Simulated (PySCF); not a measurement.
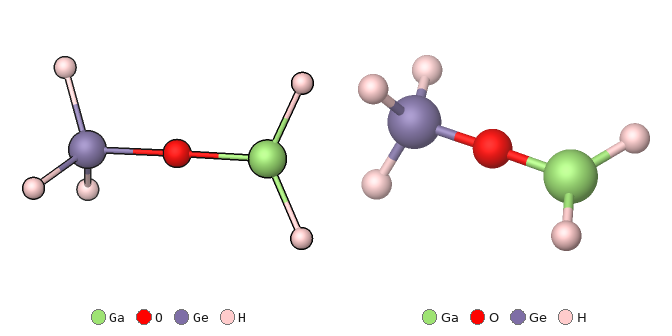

The picture comes from a calculation with PySCF.

The same structure drawn twice, from different directions.

### What is the molecular formula?

GaGeH₅O, 8 atoms: 1 gallium, 1 germanium, 5 hydrogen and 1 oxygen.

### Count the bonded pairs by element.

3 Ge–H, 2 Ga–H, 1 Ga–O, 1 Ge–O.

### Give a SMILES string for it.

[GaH2][O][GeH3]

Timing: the PBE0-D3(BJ)/def2-SVP geometry optimisation behind this (8 atoms in its input) needed 19 s on one thread of Arm Neoverse V2, with a peak memory of 0.42 GiB. The host was shared with other jobs, which can slow a run.
